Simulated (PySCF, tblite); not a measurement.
# F2H5O4Zn2−, an adsorbate on a surface model (zinc 2-ring): infrared bands, interaction energy, NMR shifts and electronic excitations, part 2 of 3

tblite 0.8.0 and PySCF 2.14.0. Atoms count from 0, parts from 1. Earlier steps stand in the parts before.

## 5. Shielding tensors: PBE0/pcSseg-1

Job settings and geometry (Å):

```
{"job": {"kind": "nmr", "xc": "PBE0", "basis": "pcSseg-1"}, "charge": -1, "multiplicity": 1, "parts": [{"atoms": "0-9", "charge": 0, "multiplicity": 1}, {"atoms": "10-12", "charge": -1, "multiplicity": 1}]}
O      1.441531    -1.342161     2.311894
Zn     0.421156    -0.633984     1.059587
O     -0.424721    -1.261693    -0.563270
Zn    -0.933044     0.616198    -0.948952
O     -1.480071     1.496960    -2.378943
O      0.463164     1.156769     0.320993
H      0.974498    -1.219866     3.135989
H     -1.205922    -1.783290    -0.367063
H     -2.339576     1.835119    -2.133732
H      1.289351     1.394110    -0.100657
F     -2.505191     0.595703     0.244770
H     -1.984268     0.093351     1.249536
F     -1.444628    -0.414144     2.026870
```

With the program's defaults for keys left out, this is: GIAO PBE0/pcSseg-1 NMR shielding, non-relativistic, gas phase.

What it wrote:

```text
coarse grid: 58560 points
cycle   1  E = -4060.6296696956  dE = -9.731e-02  |g| = 2.037e+00  |ddm| = 3.486e+00
cycle   2  E = -4059.7512120234  dE =  8.785e-01  |g| = 3.341e+00  |ddm| = 2.581e+00
cycle   3  E = -4061.1861187100  dE = -1.435e+00  |g| = 3.114e-01  |ddm| = 1.711e+00
cycle   4  E = -4061.1928850578  dE = -6.766e-03  |g| = 1.251e-01  |ddm| = 1.537e-01
cycle   5  E = -4061.1943911666  dE = -1.506e-03  |g| = 2.264e-02  |ddm| = 4.984e-02
cycle   6  E = -4061.1944648410  dE = -7.367e-05  |g| = 7.212e-03  |ddm| = 1.418e-02
cycle   7  E = -4061.1944714427  dE = -6.602e-06  |g| = 1.228e-03  |ddm| = 4.052e-03
final grid: 120976 points
cycle   8  E = -4061.1943580371  dE = -5.287e-08  |g| = 1.851e-03  |ddm| = 1.692e-03
cycle   9  E = -4061.1943574909  dE =  5.462e-07  |g| = 3.244e-03  |ddm| = 1.867e-03
cycle  10  E = -4061.1943583669  dE = -8.760e-07  |g| = 2.115e-04  |ddm| = 1.067e-03
cycle  11  E = -4061.1943583724  dE = -5.482e-09  |g| = 4.973e-05  |ddm| = 1.117e-04
cycle  12  E = -4061.1943583727  dE = -3.183e-10  |g| = 5.637e-06  |ddm| = 3.046e-05
converged SCF energy = -4061.1943583727

GIAO shielding tensors (ppm)
atom      isotropic    diamagn.    paramagn.     s11        s22        s33       span
  0 O      396.837     386.980       9.857    355.974    373.434    461.104    105.130
  1 Zn    1528.030    2526.529    -998.499   1225.404   1398.430   1960.257    734.853
  2 O      343.350     389.761     -46.411    312.218    328.874    388.958     76.739
  3 Zn    1532.293    2526.593    -994.300   1287.669   1381.855   1927.356    639.687
  4 O      395.505     386.872       8.633    354.591    371.225    460.699    106.109
  5 O      358.609     390.162     -31.553    340.303    346.595    388.929     48.626
  6 H       34.140      32.536       1.604     22.850     30.401     49.170     26.320
  7 H       32.497      33.163      -0.666     24.654     25.421     47.417     22.763
  8 H       34.194      32.486       1.708     22.943     30.721     48.917     25.974
  9 H       32.480      33.259      -0.779     23.051     25.520     48.869     25.818
 10 F      396.340     477.738     -81.397    342.207    394.937    451.877    109.670
 11 H       15.483      22.024      -6.541     -4.517      3.825     47.143     51.660
 12 F      382.636     476.004     -93.368    324.278    373.051    450.579    126.301

== part 1 alone, relaxed ==
coarse grid: 45488 points
cycle   1  E = -3860.4694117020  dE =  8.300e-02  |g| = 1.955e+00  |ddm| = 3.330e+00
cycle   2  E = -3859.4828094048  dE =  9.866e-01  |g| = 3.420e+00  |ddm| = 2.469e+00
cycle   3  E = -3860.9577886182  dE = -1.475e+00  |g| = 2.469e-01  |ddm| = 1.689e+00
cycle   4  E = -3860.9617432706  dE = -3.955e-03  |g| = 1.585e-01  |ddm| = 1.853e-01
cycle   5  E = -3860.9651140451  dE = -3.371e-03  |g| = 1.188e-02  |ddm| = 6.740e-02
cycle   6  E = -3860.9651400763  dE = -2.603e-05  |g| = 3.742e-03  |ddm| = 1.170e-02
cycle   7  E = -3860.9651409819  dE = -9.056e-07  |g| = 2.572e-03  |ddm| = 3.037e-03
final grid: 92400 points
cycle   8  E = -3860.9651302531  dE =  1.816e-06  |g| = 4.228e-03  |ddm| = 3.537e-03
cycle   9  E = -3860.9651249489  dE =  5.304e-06  |g| = 7.094e-03  |ddm| = 5.815e-03
cycle  10  E = -3860.9651331617  dE = -8.213e-06  |g| = 1.194e-04  |ddm| = 3.644e-03
cycle  11  E = -3860.9651331640  dE = -2.254e-09  |g| = 4.084e-05  |ddm| = 7.859e-05
cycle  12  E = -3860.9651331641  dE = -1.892e-10  |g| = 7.790e-06  |ddm| = 1.658e-05
converged SCF energy = -3860.9651331641

GIAO shielding tensors (ppm)
atom      isotropic    diamagn.    paramagn.     s11        s22        s33       span
  0 O      385.597     385.145       0.452    354.681    395.090    407.021     52.340
  1 Zn    1494.595    2524.149   -1029.553   1141.551   1292.762   2049.473    907.922
  2 O      375.487     388.624     -13.137    332.752    355.606    438.104    105.352
  3 Zn    1496.522    2524.122   -1027.599   1144.043   1294.602   2050.923    906.880
  4 O      385.439     385.130       0.309    354.717    395.393    406.207     51.490
  5 O      362.156     389.269     -27.114    324.318    356.222    405.927     81.609
  6 H       32.092      31.496       0.596     21.996     26.096     48.185     26.189
  7 H       30.195      31.622      -1.427     18.326     22.673     49.587     31.260
  8 H       32.077      31.487       0.589     21.996     26.068     48.166     26.169
  9 H       30.812      32.559      -1.746     20.160     23.455     48.821     28.662

== part 2 alone, relaxed ==
coarse grid: 2792 points
cycle   1  E = -199.9952943581  dE = -1.898e-01  |g| = 8.613e-01  |ddm| = 9.470e-01
cycle   2  E = -199.9599217582  dE =  3.537e-02  |g| = 1.046e+00  |ddm| = 7.984e-01
cycle   3  E = -200.1033092566  dE = -1.434e-01  |g| = 2.168e-02  |ddm| = 4.111e-01
cycle   4  E = -200.1033669733  dE = -5.772e-05  |g| = 2.529e-03  |ddm| = 8.034e-03
cycle   5  E = -200.1033678213  dE = -8.480e-07  |g| = 1.631e-04  |ddm| = 1.145e-03
final grid: 28584 points
cycle   6  E = -200.1301465527  dE = -2.544e-05  |g| = 2.742e-03  |ddm| = 7.118e-03
cycle   7  E = -200.1301463597  dE =  1.930e-07  |g| = 3.153e-03  |ddm| = 2.335e-03
cycle   8  E = -200.1301476135  dE = -1.254e-06  |g| = 5.647e-05  |ddm| = 1.218e-03
cycle   9  E = -200.1301476140  dE = -4.228e-10  |g| = 1.053e-05  |ddm| = 2.682e-05
converged SCF energy = -200.1301476140

GIAO shielding tensors (ppm)
atom      isotropic    diamagn.    paramagn.     s11        s22        s33       span
  0 F      422.995     476.580     -53.585    391.909    391.910    485.165     93.256
  1 H       13.466      19.150      -5.684     -4.969     -4.969     50.335     55.304
  2 F      423.001     476.580     -53.579    391.919    391.919    485.165     93.246
```

Run time: 66 s. Hardware: 1 thread of Arm Neoverse V2, shared host; peak memory 1 GiB.

The references, computed at this level on geometries of the same kind, shield at (ppm): $^{1}$H TMS 31.72, $^{19}$F CFCl3 170.9, $^{17}$O H2O 336.1. Their shielding less the atom's gives the shift. The references are single molecules in the gas phase, so shifts against H2O, NH3, PH3, H3PO4 or CFCl3 are not on the usual liquid scales and can be off by tens of ppm. Each atom is listed at this fixed geometry, with no averaging over motion; a spectrum would average atoms that exchange fast.

```csv
atoms,σ (ppm),δ (ppm)
H11,15.48,16.23
H9,32.48,-0.76
H7,32.50,-0.78
H6,34.14,-2.42
H8,34.19,-2.48
O2,343.4,-7.3
O5,358.6,-22.5
O4,395.5,-59.4
O0,396.8,-60.8
Zn1,1528,–
Zn3,1532,–
F12,382.6,-211.7
F10,396.3,-225.4
```

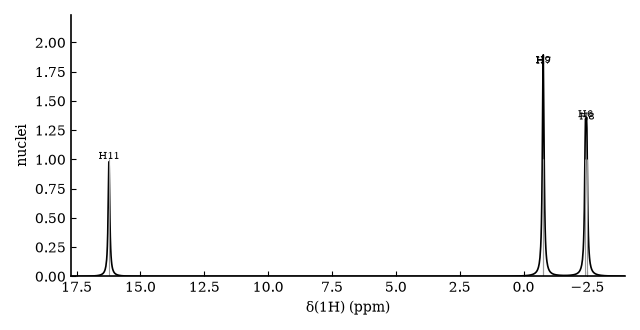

$^{1}$H lines at the computed shifts, without couplings. Lines are broadened to a width of 0.07 ppm (Lorentzian).

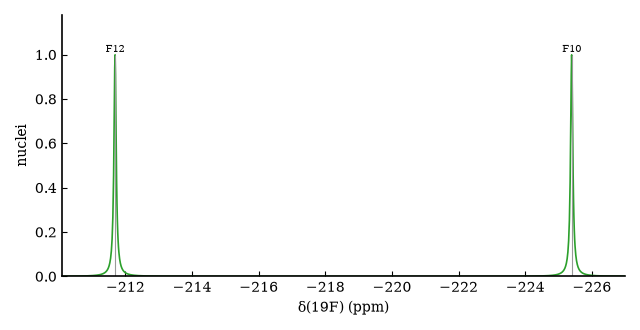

$^{19}$F lines at the computed shifts, without couplings. Lines are broadened to a width of 0.08 ppm (Lorentzian).

Charges from the same density, by scheme (e):

```csv
atoms,Mulliken,IAO,Hirshfeld,ESP fit
O0,-0.76,-1.09,-0.51,-1.01
Zn1,0.94,1.48,0.43,1.08
O2,-0.74,-1.08,-0.40,-0.93
Zn3,0.94,1.48,0.42,1.09
O4,-0.76,-1.09,-0.52,-1.02
O5,-0.74,-1.09,-0.39,-1.01
F10,-0.59,-0.68,-0.31,-0.64
F12,-0.49,-0.60,-0.26,-0.58
```

ESP fit charges:

O0 -1.01; Zn1 1.08; O2 -0.93; Zn3 1.09; O4 -1.02; O5 -1.01; H6 0.38; H7 0.35; H8 0.38; H9 0.42; F10 -0.64; H11 0.50; F12 -0.58

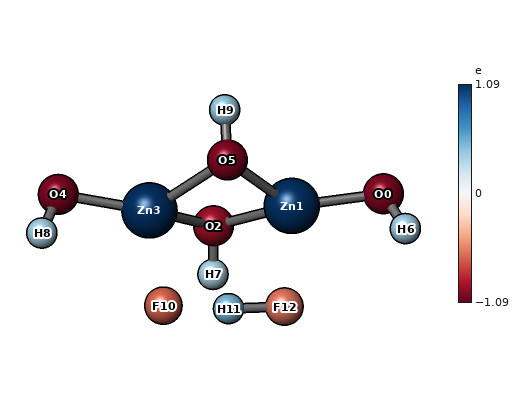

ESP fit charges, as colours on the atoms.

Mayer bond orders: O0–Zn1 0.72, Zn1–O2 0.42, O2–Zn3 0.38, Zn3–O4 0.71, Zn3–O5 0.38, O5–Zn1 0.41.

## 6. Counterpoise and decomposition: PBE-D4/def2-SVPD

Same as in step 5 but for these lines:

```diff
@@ -1,2 +1,2 @@
-{"job": {"kind": "nmr", "xc": "PBE0", "basis": "pcSseg-1"}, "charge": -1, "multiplicity": 1, "parts": [{"atoms": "0-9", "charge": 0, "multiplicity": 1}, {"atoms": "10-12", "charge": -1, "multiplicity": 1}]}
+{"job": {"kind": "inter", "xc": "PBE", "basis": "def2-SVPD", "disp": "d4"}, "charge": -1, "multiplicity": 1, "parts": [{"atoms": "0-9", "charge": 0, "multiplicity": 1}, {"atoms": "10-12", "charge": -1, "multiplicity": 1}]}
 O      1.441531    -1.342161     2.311894
```

Method: PBE-D4/def2-SVPD interaction energy, counterpoise and uncorrected, gas phase.

What it wrote:

```text
part 1, own basis, geometry of the cluster
coarse grid: 45488 points
cycle   1  E = -3859.9247651165  dE =  3.030e-01  |g| = 2.059e+00  |ddm| = 4.856e+00
cycle   2  E = -3853.1894358608  dE =  6.735e+00  |g| = 5.394e+00  |ddm| = 1.272e+01
cycle   3  E = -3860.3886042040  dE = -7.199e+00  |g| = 1.139e+00  |ddm| = 1.229e+01
cycle   4  E = -3860.6131667311  dE = -2.246e-01  |g| = 4.666e-01  |ddm| = 1.377e+00
cycle   5  E = -3860.6437438016  dE = -3.058e-02  |g| = 2.220e-01  |ddm| = 5.281e-01
cycle   6  E = -3860.6512056731  dE = -7.462e-03  |g| = 7.309e-02  |ddm| = 2.409e-01
cycle   7  E = -3860.6521930128  dE = -9.873e-04  |g| = 3.121e-02  |ddm| = 9.245e-02
cycle   8  E = -3860.6523707415  dE = -1.777e-04  |g| = 1.144e-02  |ddm| = 3.163e-02
cycle   9  E = -3860.6523947312  dE = -2.399e-05  |g| = 1.573e-03  |ddm| = 1.340e-02
cycle  10  E = -3860.6523947988  dE = -6.759e-08  |g| = 1.510e-03  |ddm| = 3.101e-03
final grid: 92400 points
cycle  11  E = -3860.6522904841  dE =  2.366e-06  |g| = 3.873e-03  |ddm| = 5.194e-03
cycle  12  E = -3860.6522718167  dE =  1.867e-05  |g| = 1.055e-02  |ddm| = 1.281e-02
cycle  13  E = -3860.6522932471  dE = -2.143e-05  |g| = 6.554e-04  |ddm| = 9.262e-03
cycle  14  E = -3860.6522933126  dE = -6.548e-08  |g| = 7.590e-05  |ddm| = 7.231e-04
cycle  15  E = -3860.6522933136  dE = -1.050e-09  |g| = 3.710e-05  |ddm| = 1.072e-04
cycle  16  E = -3860.6522933139  dE = -2.492e-10  |g| = 5.514e-06  |ddm| = 3.534e-05
converged SCF energy = -3860.6522933139

part 2, own basis, geometry of the cluster
coarse grid: 2792 points
cycle   1  E = -199.8817460734  dE = -1.126e-01  |g| = 8.223e-01  |ddm| = 1.080e+00
cycle   2  E = -199.1276611840  dE =  7.541e-01  |g| = 2.231e+00  |ddm| = 2.466e+00
cycle   3  E = -200.0044421894  dE = -8.768e-01  |g| = 1.784e-01  |ddm| = 2.111e+00
cycle   4  E = -200.0062984630  dE = -1.856e-03  |g| = 1.489e-01  |ddm| = 1.783e-01
cycle   5  E = -200.0098991444  dE = -3.601e-03  |g| = 1.615e-02  |ddm| = 8.031e-02
cycle   6  E = -200.0099461860  dE = -4.704e-05  |g| = 4.971e-03  |ddm| = 1.022e-02
cycle   7  E = -200.0099506388  dE = -4.453e-06  |g| = 4.259e-04  |ddm| = 2.998e-03
final grid: 28584 points
cycle   8  E = -200.0443113676  dE = -2.923e-05  |g| = 5.141e-03  |ddm| = 2.114e-02
cycle   9  E = -200.0442990758  dE =  1.229e-05  |g| = 1.005e-02  |ddm| = 8.210e-03
cycle  10  E = -200.0443155015  dE = -1.643e-05  |g| = 5.234e-04  |ddm| = 5.763e-03
cycle  11  E = -200.0443155164  dE = -1.486e-08  |g| = 4.294e-04  |ddm| = 4.696e-04
cycle  12  E = -200.0443155476  dE = -3.129e-08  |g| = 1.541e-05  |ddm| = 2.551e-04
cycle  13  E = -200.0443155477  dE = -3.797e-11  |g| = 1.803e-06  |ddm| = 1.035e-05
converged SCF energy = -200.0443155477

part 1, own basis, relaxed alone
coarse grid: 45488 points
cycle   1  E = -3859.9627506268  dE =  3.984e-01  |g| = 2.060e+00  |ddm| = 4.722e+00
cycle   2  E = -3855.4293890202  dE =  4.533e+00  |g| = 4.895e+00  |ddm| = 8.186e+00
cycle   3  E = -3860.5077473199  dE = -5.078e+00  |g| = 8.938e-01  |ddm| = 6.984e+00
cycle   4  E = -3860.6439288307  dE = -1.362e-01  |g| = 3.574e-01  |ddm| = 1.049e+00
cycle   5  E = -3860.6624973931  dE = -1.857e-02  |g| = 1.372e-01  |ddm| = 2.993e-01
cycle   6  E = -3860.6652325923  dE = -2.735e-03  |g| = 3.859e-02  |ddm| = 1.349e-01
cycle   7  E = -3860.6655430735  dE = -3.105e-04  |g| = 1.161e-02  |ddm| = 4.768e-02
cycle   8  E = -3860.6655639869  dE = -2.091e-05  |g| = 5.844e-03  |ddm| = 1.061e-02
cycle   9  E = -3860.6655703247  dE = -6.338e-06  |g| = 9.174e-04  |ddm| = 5.358e-03
final grid: 92400 points
cycle  10  E = -3860.6655286749  dE =  5.752e-07  |g| = 2.061e-03  |ddm| = 3.137e-03
cycle  11  E = -3860.6655249607  dE =  3.714e-06  |g| = 4.981e-03  |ddm| = 6.154e-03
cycle  12  E = -3860.6655294355  dE = -4.475e-06  |g| = 2.301e-04  |ddm| = 4.256e-03
cycle  13  E = -3860.6655294446  dE = -9.100e-09  |g| = 9.003e-05  |ddm| = 2.472e-04
cycle  14  E = -3860.6655294460  dE = -1.402e-09  |g| = 1.252e-05  |ddm| = 7.761e-05
cycle  15  E = -3860.6655294460  dE = -3.456e-11  |g| = 4.885e-06  |ddm| = 1.579e-05
converged SCF energy = -3860.6655294460

part 2, own basis, relaxed alone
coarse grid: 2792 points
cycle   1  E = -199.8828276731  dE = -1.098e-01  |g| = 8.152e-01  |ddm| = 1.085e+00
cycle   2  E = -199.2124747598  dE =  6.704e-01  |g| = 2.129e+00  |ddm| = 2.368e+00
cycle   3  E = -200.0079008997  dE = -7.954e-01  |g| = 4.250e-02  |ddm| = 2.005e+00
cycle   4  E = -200.0082512750  dE = -3.504e-04  |g| = 2.321e-02  |ddm| = 7.933e-02
cycle   5  E = -200.0083496318  dE = -9.836e-05  |g| = 5.994e-03  |ddm| = 1.559e-02
cycle   6  E = -200.0083561081  dE = -6.476e-06  |g| = 6.151e-04  |ddm| = 3.662e-03
final grid: 28584 points
cycle   7  E = -200.0456908918  dE = -2.830e-05  |g| = 7.547e-03  |ddm| = 3.215e-02
cycle   8  E = -200.0456657326  dE =  2.516e-05  |g| = 1.443e-02  |ddm| = 1.216e-02
cycle   9  E = -200.0456998773  dE = -3.414e-05  |g| = 5.933e-04  |ddm| = 8.735e-03
cycle  10  E = -200.0456999327  dE = -5.533e-08  |g| = 3.123e-04  |ddm| = 5.557e-04
cycle  11  E = -200.0456999487  dE = -1.606e-08  |g| = 2.384e-05  |ddm| = 1.759e-04
cycle  12  E = -200.0456999488  dE = -1.037e-10  |g| = 3.737e-06  |ddm| = 1.963e-05
converged SCF energy = -200.0456999488

cluster
final grid: 120976 points
cycle   1  E = -4060.7608685146  dE = -4.684e-02  |g| = 3.453e-01  |ddm| = 2.302e+00
cycle   2  E = -4060.7078630126  dE =  5.301e-02  |g| = 6.730e-01  |ddm| = 8.746e-01
cycle   3  E = -4060.7834775075  dE = -7.561e-02  |g| = 8.965e-02  |ddm| = 5.281e-01
cycle   4  E = -4060.7847211326  dE = -1.244e-03  |g| = 4.393e-02  |ddm| = 1.094e-01
cycle   5  E = -4060.7851073726  dE = -3.862e-04  |g| = 7.239e-03  |ddm| = 4.291e-02
cycle   6  E = -4060.7851143352  dE = -6.963e-06  |g| = 3.808e-03  |ddm| = 9.059e-03
cycle   7  E = -4060.7851169843  dE = -2.649e-06  |g| = 6.813e-04  |ddm| = 3.456e-03
cycle   8  E = -4060.7851170613  dE = -7.696e-08  |g| = 2.248e-04  |ddm| = 7.366e-04
cycle   9  E = -4060.7851170667  dE = -5.450e-09  |g| = 8.898e-05  |ddm| = 3.110e-04
cycle  10  E = -4060.7851170679  dE = -1.160e-09  |g| = 1.510e-05  |ddm| = 8.809e-05
cycle  11  E = -4060.7851170679  dE = -1.819e-11  |g| = 1.321e-05  |ddm| = 2.353e-05
converged SCF energy = -4060.7851170679

part 1 in the basis of the cluster
final grid: 120976 points
cycle   1  E = -3860.6593927467  dE = -7.113e-03  |g| = 1.390e-02  |ddm| = 1.726e+00
cycle   2  E = -3860.6593377473  dE =  5.500e-05  |g| = 2.594e-02  |ddm| = 3.839e-02
cycle   3  E = -3860.6594139272  dE = -7.618e-05  |g| = 1.986e-03  |ddm| = 2.449e-02
cycle   4  E = -3860.6594141535  dE = -2.263e-07  |g| = 1.214e-03  |ddm| = 2.886e-03
cycle   5  E = -3860.6594144350  dE = -2.815e-07  |g| = 1.877e-04  |ddm| = 1.249e-03
cycle   6  E = -3860.6594144410  dE = -6.010e-09  |g| = 5.795e-05  |ddm| = 1.899e-04
cycle   7  E = -3860.6594144413  dE = -2.747e-10  |g| = 4.459e-05  |ddm| = 8.054e-05
cycle   8  E = -3860.6594144417  dE = -4.002e-10  |g| = 3.868e-06  |ddm| = 4.477e-05
converged SCF energy = -3860.6594144417

part 2 in the basis of the cluster
final grid: 120976 points
cycle   1  E = -200.0455078629  dE = -1.250e-03  |g| = 1.332e-03  |ddm| = 3.965e-01
cycle   2  E = -200.0455076093  dE =  2.537e-07  |g| = 1.856e-03  |ddm| = 5.516e-03
cycle   3  E = -200.0455081142  dE = -5.049e-07  |g| = 6.178e-04  |ddm| = 1.532e-03
cycle   4  E = -200.0455081738  dE = -5.957e-08  |g| = 1.940e-04  |ddm| = 4.812e-04
cycle   5  E = -200.0455081790  dE = -5.176e-09  |g| = 7.606e-05  |ddm| = 1.539e-04
cycle   6  E = -200.0455081800  dE = -9.969e-10  |g| = 2.607e-06  |ddm| = 5.482e-05
converged SCF energy = -200.0455081800

Interaction energy (kcal/mol)
  counterpoise      -53.054
  uncorrected       -58.316
  dispersion part    -2.731
  deformation         9.238
  binding           -43.816

Decomposition of the uncorrected value (kcal/mol)
  electrostatic    -122.798
  Pauli             111.824
  orbital           -44.610
  dispersion         -2.731

Charge of each part in the cluster: -0.222 -0.778
```

Wall time 96 s (1 thread of Arm Neoverse V2, shared host); peak memory 0.65 GiB.

Counterpoise interaction energy: -53.05 kcal/mol.

(Continued in part 3 of 3.)
